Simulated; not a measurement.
# AlNH$_{5}$ClO$_{2}$: nudged elastic band (part 1 of 2)

AlNH$_{5}$ClO$_{2}$, computed with RKS PBE-D4/cc-pVDZ.

It belongs to a series of runs on one base structure; here: band between the two ends. Figures and captions count atoms from 1; the log counts them from 0 in places.

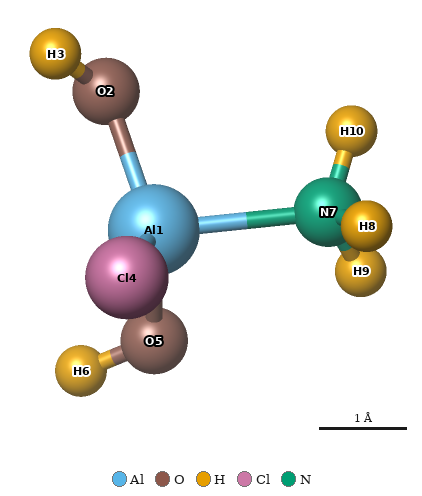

Fig. 1: The starting structure (ball-and-stick view, seen at a tilt; atoms are numbered from 1 in the order of the input). Sticks mark near contacts.

Summary

- outcome: converged
- highest image above the start: 0.860 eV
- highest image above the end: 0.016 eV
- hardware: 2 threads of Intel Xeon (Sapphire Rapids), 32 GiB of memory available, shared host
- wall time: 3.7 min (CPU time 7.2 min)
- peak memory: 0.17 GiB

Notes

Whether the highest image is a saddle point, and of what order, was not checked.

The input
```yaml
crystal:
  periodic: [false, false, false]
  atoms:
    - { symbol: Al, position_ang: [-0.128894, 0.100883, 0.428104] }
    - { symbol: O, position_ang: [-0.471865, -0.530085, 2.034589] }
    - { symbol: H, position_ang: [0.042422, -1.309188, 2.310247] }
    - { symbol: Cl, position_ang: [1.713318, -0.644644, -0.478114] }
    - { symbol: O, position_ang: [-1.448069, 0.563678, -0.638672] }
    - { symbol: H, position_ang: [-2.014408, -0.133938, -1.01042] }
    - { symbol: "N", position_ang: [0.361438, 2.040172, 0.825144] }
    - { symbol: H, position_ang: [1.3302, 2.264715, 0.556314] }
    - { symbol: H, position_ang: [-0.269652, 2.655805, 0.290067] }
    - { symbol: H, position_ang: [0.251009, 2.260603, 1.825542] }
basis:
  gaussian: { orbitals: cc-pVDZ }
hamiltonian:
  xc: pbe
  dispersion: d4
neb:
  order_check: false
  images: 9
  f_tol: 0.05
  max_iterations: 60
  spring: 20.0
  final_atoms:
    - { symbol: Al, position_ang: [0.07866294, 0.39516509, 0.06966307] }
    - { symbol: O, position_ang: [0.08825316, -0.09458576, 2.02964839] }
    - { symbol: H, position_ang: [-0.81902309, -0.32374079, 2.32340689] }
    - { symbol: Cl, position_ang: [1.65840517, -0.69679517, -0.90426469] }
    - { symbol: O, position_ang: [-1.60306148, 0.12618892, -0.34441218] }
    - { symbol: H, position_ang: [-1.80296886, -0.48538825, -1.07411737] }
    - { symbol: "N", position_ang: [0.43872534, 2.09274682, 0.76432644] }
    - { symbol: H, position_ang: [1.37956955, 2.48536904, 0.63496276] }
    - { symbol: H, position_ang: [-0.22771764, 2.83871956, 0.5251482] }
    - { symbol: H, position_ang: [0.1746539, 0.93032154, 2.1184395] }
  initial_path:
    images:
      - { positions_ang: [[-0.128894, 0.100883, 0.428104], [-0.471865, -0.530085, 2.034589], [0.042422, -1.309188, 2.310247], [1.713318, -0.644644, -0.478114], [-1.448069, 0.563678, -0.638672], [-2.014408, -0.133938, -1.01042], [0.361438, 2.040172, 0.825144], [1.3302, 2.264715, 0.556314], [-0.269652, 2.655805, 0.290067], [0.251009, 2.260603, 1.825542]] }
      - { positions_ang: [[-0.11366676, 0.08401323, 0.33805811], [-0.37450779, -0.43346518, 2.04884145], [-0.14512114, -1.10683425, 2.34114662], [1.73866022, -0.52300561, -0.62248442], [-1.48248604, 0.47332456, -0.68299254], [-2.04373645, -0.25055538, -0.94015946], [0.39632293, 2.03702824, 0.80406636], [1.33163342, 2.23610613, 0.72635925], [-0.21265707, 2.70181608, 0.30950724], [0.27105768, 2.0495732, 1.8204584]] }
      - { positions_ang: [[-0.09843953, 0.06714346, 0.24801222], [-0.27715057, -0.33684537, 2.06309389], [-0.33266429, -0.90448051, 2.37204624], [1.76400244, -0.40136723, -0.76685484], [-1.51690308, 0.38297111, -0.72731308], [-2.07306491, -0.36717277, -0.86989893], [0.43120786, 2.03388448, 0.78298871], [1.33306684, 2.20749725, 0.8964045], [-0.15566214, 2.74782715, 0.32894749], [0.29110637, 1.83854341, 1.81537479]] }
      - { positions_ang: [[-0.08321229, 0.0502737, 0.15796633], [-0.17979336, -0.24022555, 2.07734634], [-0.52020743, -0.70212676, 2.40294586], [1.78934466, -0.27972884, -0.91122525], [-1.55132012, 0.29261767, -0.77163361], [-2.10239336, -0.48379015, -0.79963839], [0.46609279, 2.03074071, 0.76191107], [1.33450027, 2.17888838, 1.06644975], [-0.09866721, 2.79383823, 0.34838773], [0.31115505, 1.62751361, 1.81029119]] }
      - { positions_ang: [[-0.06798506, 0.03340393, 0.06792043], [-0.08243615, -0.14360573, 2.09159878], [-0.70775057, -0.49977301, 2.43384547], [1.81468688, -0.15809045, -1.05559567], [-1.58573716, 0.20226423, -0.81595415], [-2.13172181, -0.60040753, -0.72937786], [0.50097772, 2.02759695, 0.74083343], [1.33593369, 2.1502795, 1.236495], [-0.04167228, 2.8398493, 0.36782798], [0.33120374, 1.41648381, 1.80520758]] }
      - { positions_ang: [[-0.05275782, 0.01653416, -0.02212546], [0.01492107, -0.04698591, 2.10585123], [-0.89529371, -0.29741926, 2.46474509], [1.8400291, -0.03645206, -1.19996609], [-1.6201542, 0.11191078, -0.86027469], [-2.16105026, -0.71702492, -0.65911732], [0.53586265, 2.02445319, 0.71975579], [1.33736711, 2.12167063, 1.40654025], [0.01532265, 2.88586038, 0.38726822], [0.35125242, 1.20545401, 1.80012398]] }
      - { positions_ang: [[-0.02647367, 0.09226035, -0.00376775], [0.02958749, -0.05650588, 2.09061066], [-0.88003959, -0.30268357, 2.43647745], [1.80370432, -0.16852068, -1.14082581], [-1.61673566, 0.11476641, -0.75710219], [-2.08943398, -0.67069758, -0.74211733], [0.51643518, 2.03811192, 0.72866992], [1.3458076, 2.19441031, 1.25222475], [-0.0332854, 2.87643221, 0.41484422], [0.31593272, 1.15042752, 1.86378708]] }
      - { positions_ang: [[-0.00018952, 0.16798653, 0.01458995], [0.0442539, -0.06602585, 2.07537009], [-0.86478546, -0.30794787, 2.40820981], [1.76737953, -0.30058931, -1.08168553], [-1.61331711, 0.11762204, -0.65392969], [-2.0178177, -0.62437025, -0.82511734], [0.49700772, 2.05177064, 0.73758405], [1.35424809, 2.26714999, 1.09790925], [-0.08189346, 2.86700405, 0.44242021], [0.28061301, 1.09540102, 1.92745019]] }
      - { positions_ang: [[0.02609464, 0.24371272, 0.03294766], [0.05892032, -0.07554582, 2.06012952], [-0.84953134, -0.31321218, 2.37994217], [1.73105474, -0.43265793, -1.02254525], [-1.60989857, 0.12047767, -0.55075719], [-1.94620142, -0.57804292, -0.90811735], [0.47758026, 2.06542937, 0.74649818], [1.36268858, 2.33988968, 0.94359376], [-0.13050152, 2.85757589, 0.46999621], [0.24529331, 1.04037453, 1.99111329]] }
      - { positions_ang: [[0.05237879, 0.3194389, 0.05130537], [0.07358674, -0.08506579, 2.04488896], [-0.83427721, -0.31847648, 2.35167453], [1.69472996, -0.56472655, -0.96340497], [-1.60648002, 0.1233333, -0.44758468], [-1.87458514, -0.53171558, -0.99111736], [0.4581528, 2.07908809, 0.75541231], [1.37112906, 2.41262936, 0.78927826], [-0.17910958, 2.84814772, 0.49757221], [0.2099736, 0.98534803, 2.05477639]] }
      - { positions_ang: [[0.07866294, 0.39516509, 0.06966307], [0.08825316, -0.09458576, 2.02964839], [-0.81902309, -0.32374079, 2.32340689], [1.65840517, -0.69679517, -0.90426469], [-1.60306148, 0.12618892, -0.34441218], [-1.80296886, -0.48538825, -1.07411737], [0.43872534, 2.09274682, 0.76432644], [1.37956955, 2.48536904, 0.63496276], [-0.22771764, 2.83871956, 0.5251482], [0.1746539, 0.93032154, 2.1184395]] }
```

Run as:
```bash
dft run input.yaml --threads 2 --pin off --max-ram 3072MiB --backend cpu --events-out ev --progress --plain --runs-dir out
```

Log
```
Engine: dft, x86_64-unknown-linux-gnu
Functional definition: PBE
  parameter kappa = 0.804
  parameter beta = 0.06672455060314922
  exchange = pbe_x(kappa = kappa, mu = beta*pi^2/3)
  correlation = pbe_c(beta = beta)
1275 factors; their error is unknown
mean field evaluation 1: about -24760.0743 eV, gradient 9.5e1 eV
mean field evaluation 2: about -24687.6689 eV, gradient 2.0e2 eV
mean field evaluation 4: about -24775.8191 eV, gradient 1.6e1 eV
mean field evaluation 8: about -24776.2962 eV, gradient 1.6e-1 eV
mean field evaluation 16: about -24776.2243 eV, gradient 1.7e-4 eV
mean field -24776.22432416 eV, -910.5094499848 hartree, gradient 4.7e-5 eV, S^2 0.000000; 0 other end points of the search recorded, 0 dependent functions left out
the calculation of the forces begins
reference -24776.22436904 eV, -910.5094516342 hartree; 29, 29 occupied and 74, 74 virtual orbitals, 1275 factors
1275 factors; their error is unknown
mean field evaluation 32: about -24775.3821 eV, gradient 1.3e-3 eV
mean field -24775.38212232 eV, -910.4784996381 hartree, gradient 6.0e-5 eV, S^2 0.000000; 0 other end points of the search recorded, 0 dependent functions left out
[... from here on the field's lines of each further geometry are left out, up to the last ...]
NEB iter   1: max|band force component| = 5.228e1 eV/Å  barrier→ = 7.1214 eV  barrier← = 6.2779 eV  Δτ_max = 0.2000 Å  (302 SCF iters)
NEB iter   2: max|band force component| = 1.592e1 eV/Å  barrier→ = 2.0027 eV  barrier← = 1.1592 eV  Δτ_max = 0.2000 Å  (306 SCF iters)
NEB iter   3: max|band force component| = 7.892e0 eV/Å  barrier→ = 1.2790 eV  barrier← = 0.4355 eV  Δτ_max = 0.2000 Å  (283 SCF iters)
NEB iter   4: max|band force component| = 2.732e0 eV/Å  barrier→ = 1.0513 eV  barrier← = 0.2078 eV  Δτ_max = 0.2000 Å  (267 SCF iters)
NEB iter   5: max|band force component| = 1.410e0 eV/Å  barrier→ = 0.9986 eV  barrier← = 0.1551 eV  Δτ_max = 0.1993 Å  (282 SCF iters)
NEB iter   6: max|band force component| = 1.184e0 eV/Å  barrier→ = 1.0075 eV  barrier← = 0.1640 eV  Δτ_max = 0.1915 Å  (271 SCF iters)
NEB iter   7: max|band force component| = 9.685e-1 eV/Å  barrier→ = 0.9424 eV  barrier← = 0.0989 eV  Δτ_max = 0.1866 Å  (274 SCF iters)
NEB iter   8: max|band force component| = 5.326e-1 eV/Å  barrier→ = 0.9265 eV  barrier← = 0.0830 eV  Δτ_max = 0.2000 Å  (268 SCF iters)
NEB iter   9: max|band force component| = 1.184e0 eV/Å  barrier→ = 0.8667 eV  barrier← = 0.0232 eV  Δτ_max = 0.1005 Å  (271 SCF iters)
NEB iter  10: max|band force component| = 5.099e-1 eV/Å  barrier→ = 0.8631 eV  barrier← = 0.0196 eV  Δτ_max = 0.1981 Å  (258 SCF iters)
NEB iter  11: max|band force component| = 5.212e-1 eV/Å  barrier→ = 0.8617 eV  barrier← = 0.0182 eV  Δτ_max = 0.1000 Å  (270 SCF iters)
NEB iter  12: max|band force component| = 2.210e-1 eV/Å  barrier→ = 0.8633 eV  barrier← = 0.0198 eV  CI = image 9  Δτ_max = 0.0709 Å  (261 SCF iters)
NEB iter  13: max|band force component| = 2.547e-1 eV/Å  barrier→ = 0.8617 eV  barrier← = 0.0182 eV  CI = image 9  Δτ_max = 0.0352 Å  (266 SCF iters)
NEB iter  14: max|band force component| = 9.701e-2 eV/Å  barrier→ = 0.8599 eV  barrier← = 0.0164 eV  CI = image 9  Δτ_max = 0.0246 Å  (267 SCF iters)
NEB iter  15: max|band force component| = 5.765e-2 eV/Å  barrier→ = 0.8598 eV  barrier← = 0.0163 eV  CI = image 9  Δτ_max = 0.0280 Å  (258 SCF iters)
NEB iter  16: max|band force component| = 5.938e-2 eV/Å  barrier→ = 0.8599 eV  barrier← = 0.0164 eV  CI = image 9  Δτ_max = 0.0095 Å  (254 SCF iters)
the calculation of the forces begins
reference -24775.60452888 eV, -910.4866729283 hartree; 29, 29 occupied and 74, 74 virtual orbitals, 1275 factors
1275 factors; their error is unknown
mean field -24775.36561609 eV, -910.4778930452 hartree, gradient 1.3e-5 eV, S^2 0.000000; 1 other end points of the search recorded, 0 dependent functions left out
the calculation of the forces begins
reference -24775.36566010 eV, -910.4778946628 hartree; 29, 29 occupied and 74, 74 virtual orbitals, 1275 factors
NEB iter  17: max|band force component| = 3.674e-2 eV/Å  barrier→ = 0.8599 eV  barrier← = 0.0164 eV  CI = image 9  Δτ_max = 0.0000 Å  (498 SCF iters)
```
